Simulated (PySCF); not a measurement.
Run report: C₄H₅BrGaS (charge −1), NMR shielding calculation

System: C₄H₅BrGaS, charge −1, SMILES [Br][GaH2-][c]1cccs1.
Method: GIAO BLYP/pcSseg-1 NMR shielding, non-relativistic, gas phase (PySCF 2.14.0).

The geometry comes from this level: GFN2-xTB. It belongs to a series of runs on one base structure; here: BLYP/pcSseg-1; grid level 4; guess vsap. Figures and captions count atoms from 1; the log counts them from 0 in places.

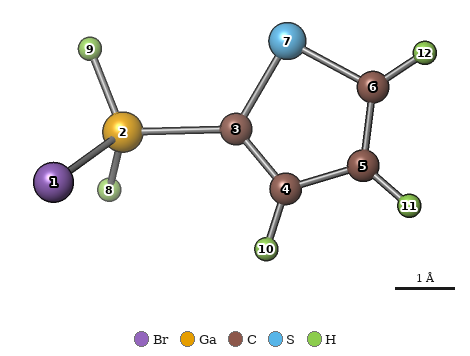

Figure 1. The input geometry (ball-and-stick view, seen at a tilt; atoms are numbered from 1 in the order of the input). Sticks mark near contacts. Bond lengths as drawn: Br–Ga 2.30 Å, C–C 1.36 to 1.41 Å, C–Ga 2.01 Å, C–H 1.07 to 1.08 Å, C–S 1.72 to 1.74 Å and Ga–H 1.55 to 1.56 Å.

**The input**
```
{"job": {"kind": "nmr", "xc": "BLYP", "basis": "pcSseg-1", "pop": true, "grid": 4, "scf": {"guess": "vsap"}}, "charge": -1, "multiplicity": 1}
Br     2.984300     1.884858     0.859214
Ga     2.297401    -0.179777     0.123136
C      0.288220    -0.166072     0.100143
C     -0.575828     0.597296    -0.632786
C     -1.944939     0.311298    -0.427445
C     -2.131635    -0.684068     0.473995
S     -0.631176    -1.277852     1.076870
H      2.883398    -0.337950    -1.313244
H      2.857771    -1.227319     1.125232
H     -0.226040     1.364749    -1.310332
H     -2.750104     0.825850    -0.929378
H     -3.050168    -1.111697     0.828567
```

The first line tells a small driver script what to run in PySCF; the rest is the geometry in Å.

Run as:
```bash
OMP_NUM_THREADS=1 python <driver script> task.json out
```

**Output**
```
final grid: 282232 points
cycle   1  E = -5039.3854253938  dE =  1.110e+01  |g| = 5.457e+00  |ddm| = 3.533e+01
cycle   2  E = -4970.3666803241  dE =  6.902e+01  |g| = 1.610e+01  |ddm| = 3.864e+01
cycle   3  E = -5025.7279662538  dE = -5.536e+01  |g| = 9.412e+00  |ddm| = 1.625e+01
cycle   4  E = -5047.5323105373  dE = -2.180e+01  |g| = 3.974e+00  |ddm| = 9.746e+00
cycle   5  E = -5040.4989953217  dE =  7.033e+00  |g| = 4.278e+00  |ddm| = 9.284e+00
cycle   6  E = -5050.5862273133  dE = -1.009e+01  |g| = 2.146e+00  |ddm| = 9.481e+00
cycle   7  E = -5052.0289631241  dE = -1.443e+00  |g| = 9.645e-01  |ddm| = 4.106e+00
cycle   8  E = -5051.9843655427  dE =  4.460e-02  |g| = 1.062e+00  |ddm| = 2.196e+00
cycle   9  E = -5052.2375542312  dE = -2.532e-01  |g| = 3.644e-01  |ddm| = 1.253e+00
cycle  10  E = -5052.2695172811  dE = -3.196e-02  |g| = 1.164e-01  |ddm| = 4.422e-01
cycle  11  E = -5052.2731531400  dE = -3.636e-03  |g| = 3.727e-02  |ddm| = 1.727e-01
cycle  12  E = -5052.2733924259  dE = -2.393e-04  |g| = 2.666e-02  |ddm| = 6.382e-02
cycle  13  E = -5052.2735493366  dE = -1.569e-04  |g| = 7.111e-03  |ddm| = 2.367e-02
cycle  14  E = -5052.2735607629  dE = -1.143e-05  |g| = 2.504e-03  |ddm| = 1.126e-02
cycle  15  E = -5052.2735617857  dE = -1.023e-06  |g| = 1.315e-03  |ddm| = 4.037e-03
cycle  16  E = -5052.2735622539  dE = -4.683e-07  |g| = 2.243e-04  |ddm| = 1.603e-03
cycle  17  E = -5052.2735622634  dE = -9.435e-09  |g| = 9.226e-05  |ddm| = 2.866e-04
cycle  18  E = -5052.2735622650  dE = -1.655e-09  |g| = 5.511e-05  |ddm| = 1.625e-04
cycle  19  E = -5052.2735622658  dE = -8.167e-10  |g| = 8.408e-06  |ddm| = 6.330e-05
converged SCF energy = -5052.2735622658

GIAO shielding tensors (ppm)
atom      isotropic    diamagn.    paramagn.     s11        s22        s33       span
  0 Br    2880.059    3126.438    -246.379   2734.697   2870.935   3034.545    299.848
  1 Ga    1426.996    2633.830   -1206.834   1380.763   1418.424   1481.802    101.039
  2 C        0.942     255.889    -254.947   -100.745    -33.912    137.482    238.227
  3 C       44.153     249.259    -205.106    -44.156     46.620    129.994    174.150
  4 C       53.388     251.920    -198.532    -30.978     51.646    139.495    170.473
  5 C       51.795     259.546    -207.750    -34.419     56.160    133.645    168.065
  6 S      209.804    1058.015    -848.212     46.242    254.093    329.075    282.833
  7 H       27.150      28.306      -1.156     20.481     22.547     38.422     17.940
  8 H       27.322      28.277      -0.955     19.965     23.366     38.634     18.670
  9 H       24.545      32.381      -7.837     20.684     23.797     29.153      8.469
 10 H       25.079      31.707      -6.628     22.563     25.267     27.407      4.844
 11 H       25.272      31.879      -6.608     22.927     24.345     28.543      5.616
```

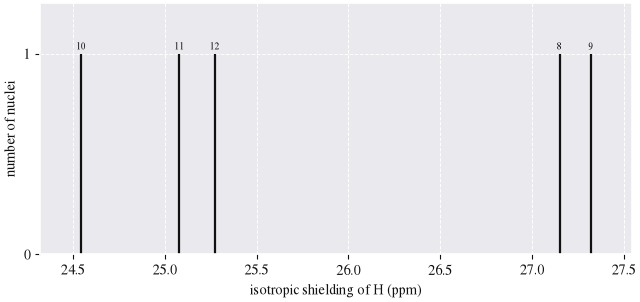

Figure 2. Isotropic shieldings of the hydrogen nuclei in this fixed geometry, labelled by atom number; shielding grows to the right, so chemical shift grows to the left. The least shielded is H10 (24.5 ppm), the most shielded H9 (27.3 ppm).

**Summary**

```json
{"quantity": "outcome", "value": "converged"}
{"quantity": "total energy", "value": "−5052.273562 hartree"}
{"quantity": "HOMO", "value": "−1.21 eV"}
{"quantity": "LUMO", "value": "2.72 eV"}
{"quantity": "isotropic shielding, Br", "value": "2880.1 ppm"}
{"quantity": "isotropic shielding, Ga", "value": "1427.0 ppm"}
{"quantity": "isotropic shielding, C", "value": "0.9 to 53.4 ppm"}
{"quantity": "isotropic shielding, S", "value": "209.8 ppm"}
{"quantity": "isotropic shielding, H", "value": "24.5 to 27.3 ppm"}
{"quantity": "hardware", "value": "1 CPU thread, shared host"}
{"quantity": "wall time", "value": "2.4 min"}
{"quantity": "peak memory", "value": "0.79 GiB"}
```

Settings chosen away from the usual ones: BLYP/pcSseg-1; grid level 4; guess vsap. Spin–orbit coupling is left out, which matters for the heavy atoms.

Hardware: one thread of Arm Neoverse N1. The machine was shared with other jobs.
